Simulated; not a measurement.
# Calculations on BH2Cl and related structures

### Relaxation

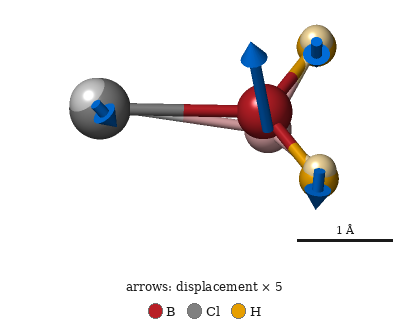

This is a relaxation of BH$_{2}$Cl. The starting structure is drawn faded, the final one solid; blue arrows show the displacements, 5 times their true length. The two geometries are superimposed by the best rigid fit.

A ball-and-stick model, seen from a free direction.



Method: RKS PBE0-D4/def2-TZVP.

Input
```yaml
crystal:
  periodic: [false, false, false]
  atoms:
    - {symbol: B, position_ang: [-0.788070, -0.248643, -1.046563]}
    - {symbol: Cl, position_ang: [0.231232, 0.922022, -2.053342]}
    - {symbol: H, position_ang: [-0.392482, -1.379231, -1.108299]}
    - {symbol: H, position_ang: [-1.962528, -0.052433, -1.186279]}
basis:
  gaussian: {orbitals: def2-TZVP}
hamiltonian: {xc: pbe0, dispersion: d4}
relax: {f_tol: 0.005, max_steps: 200}
```

> Atoms of which element are displaced furthest, and by how much?

Boron: up to 0.25 Å, against 0.09 Å for hydrogen.

> What happened in the run?

Over 5 geometry steps the energy falls by 0.628 eV. The largest force component goes from 3.8 to 0.0014 eV/Å. The atom that moves furthest after the best rigid fit is B1 (0.25 Å). Largest moves by element: B 0.25 Å, H 0.09 Å, Cl 0.08 Å. Some distances before and after: B1–Cl2 1.850 → 1.733 Å, B1–H3 1.199 → 1.190 Å. Bond angles that change, for instance: Cl2–B1–H4 111.9° → 118.1°, H3–B1–H4 118.1° → 123.8°, Cl2–B1–H3 112.8° → 118.1°.

### Relaxation

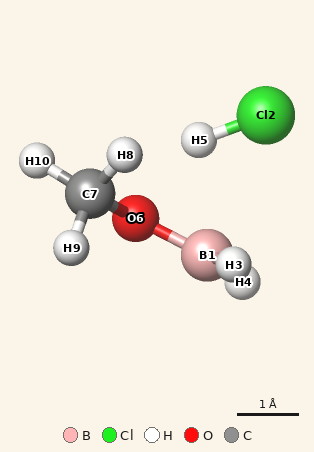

Starting structure of CH$_{6}$BClO (started from a transition state, displaced along its imaginary mode). The picture is a ball-and-stick view, seen at a tilt.

These are results of RKS PBE0-D4/def2-TZVP, not measurements.

Input
```yaml
crystal:
  periodic: [false, false, false]
  atoms:
    - {symbol: B, position_ang: [-0.853021, -0.521147, -0.681938]}
    - {symbol: Cl, position_ang: [-0.138743, 1.715153, -1.676406]}
    - {symbol: H, position_ang: [-0.052559, -1.218691, -1.258841]}
    - {symbol: H, position_ang: [-1.972956, -0.374865, -1.109732]}
    - {symbol: H, position_ang: [-0.303827, 1.389399, -0.544307]}
    - {symbol: O, position_ang: [-0.543997, 0.060465, 0.497107]}
    - {symbol: C, position_ang: [0.724266, -0.205698, 1.072734]}
    - {symbol: H, position_ang: [1.554707, 0.009276, 0.387143]}
    - {symbol: H, position_ang: [0.744069, -1.259637, 1.344060]}
    - {symbol: H, position_ang: [0.842063, 0.405847, 1.970180]}
basis:
  gaussian: {orbitals: def2-TZVP}
hamiltonian: {xc: pbe0, dispersion: d4}
relax: {f_tol: 0.005, max_steps: 200}
```

**Where does the relaxation end?**

The atom that moves furthest after the best rigid fit is H3 (1.62 Å). By element the largest moves are H 1.62 Å, Cl 1.40 Å, O 0.76 Å, B 0.48 Å, C 0.22 Å. Some distances before and after: B1–Cl2 2.550 → 4.089 Å, Cl2–H5 1.190 → 1.299 Å, B1–H4 1.208 → 1.194 Å, B1–H3 1.208 → 1.200 Å. Bond angles that change, for instance: B1–O6–C7 118.6° → 123.0°, O6–C7–H8 112.7° → 108.6°, O6–C7–H9 107.4° → 110.6°. Among other motions, groups turn about O6–C7 by about 65°. The energy falls by 17.3 kcal/mol in 26 accepted moves (28 points after the start). The largest force component goes from 4.6 to 0.0048 eV/Å. The line search rejected the trial steps at points 16, 26 of the run, counted from 0. The run took about 4 core-minutes on a shared host.

History of the run:

```tsv
step	E − E(0), kcal/mol	largest force component, eV/Å	note
0	0.00	4.6470	
1	-9.43	1.4260	
2	-12.11	0.6126	
3	-13.30	0.4618	
4	-14.05	0.2466	
5	-14.07	0.6103	
6	-14.67	0.2445	
7	-14.80	0.3776	
8	-15.08	0.2418	
9	-15.51	0.3271	
10	-15.67	0.6795	
11	-16.12	0.3045	
12	-16.63	0.1616	
13	-17.01	0.1617	
14	-17.24	0.1433	
15	-17.26	0.1156	
16	-17.15	0.3042	rejected
17	-17.29	0.1664	
18	-17.29	0.1536	
19	-17.31	0.1000	
20	-17.33	0.0142	
21	-17.33	0.0097	
22	-17.33	0.0096	
23	-17.33	0.0109	
24	-17.33	0.0116	
25	-17.33	0.0079	
26	-17.33	0.0370	rejected
27	-17.33	0.0052	
28	-17.33	0.0048
```

Final geometry:

```xyz
10

B    -0.9488   -0.9887   -0.6167
Cl   -0.1050    2.9854   -1.0778
H    -0.8513   -2.0936   -0.1591
H    -1.7207   -0.6927   -1.4781
H    -0.1978    1.7288   -0.7601
O    -0.1569   -0.0038   -0.1545
C     0.8095   -0.2042    0.8680
H     1.7922    0.0568    0.4737
H     0.8051   -1.2439    1.2010
H     0.5737    0.4558    1.7036
```

After the run, drawn alike:

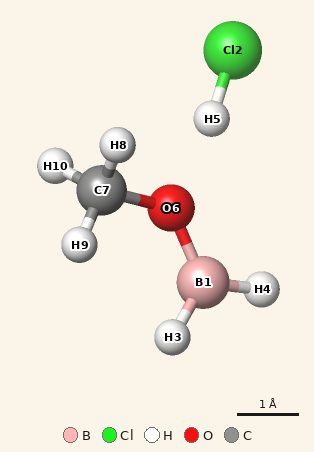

### Reaction

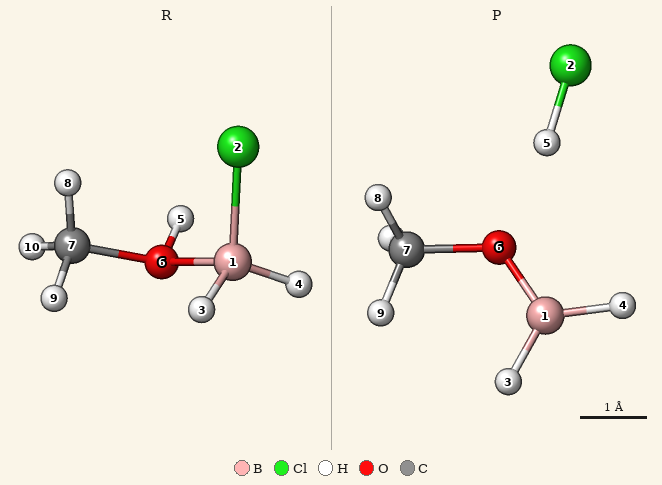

Reactant (R) and product (P) of one elementary step of CH6BClO. Style: ball-and-stick. Shown at a tilt.

Stationary points at PBE0-D4/def2-TZVP, single-point energies with CCSD(T)/CBS, CCSD(T), r2SCAN0-D4, B97M-V (def2-TZVPP where no basis is named). The energies are electronic, without zero-point or thermal terms, and both ends are the minima reached downhill from the saddle, with any fragments still in contact. CCSD(T)/CBS stands for a frozen-core estimate: MP2 correlation extrapolated from def2-TZVPP and def2-QZVPP, CCSD(T) minus MP2 from the smaller set.

What is the transition state like, and how high is the barrier?

Counted by bonded pieces, R holds CH₆BClO and P holds CH₅BO + HCl. From R over the saddle to P, a bond forms: Cl2–H5 (2.79 → 1.49 → 1.30 Å). Bonds break: B1–Cl2 (1.85 → 2.29 → 4.09 Å), H5–O6 (0.97 → 1.29 → 1.84 Å). Bonds that stay but change much: B1–O6 (1.61 → 1.46 → 1.35 Å). The saddle has one imaginary mode, 973i cm⁻¹. With CCSD(T)/CBS the barrier is 0.93 eV from R and 0.92 eV from P, and P lies 0.01 eV above R.

```tsv
level	barrier from R (eV)	barrier from P (eV)	P less R (eV)
CCSD(T)/CBS	0.93	0.92	0.01
CCSD(T)	0.93	0.94	−0.01
r2SCAN0-D4	0.88	0.80	0.08
B97M-V	0.93	0.95	−0.02
```

Against CCSD(T)/CBS, B97M-V comes closest on the barrier from R (+0.00 eV) and r2SCAN0-D4 misses most (−0.05 eV).

The saddle point in the same view, with dashed sticks for the bonds that form or break:

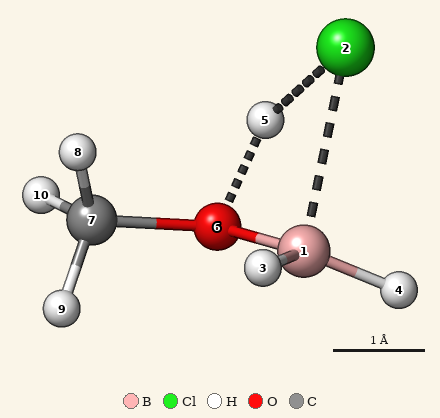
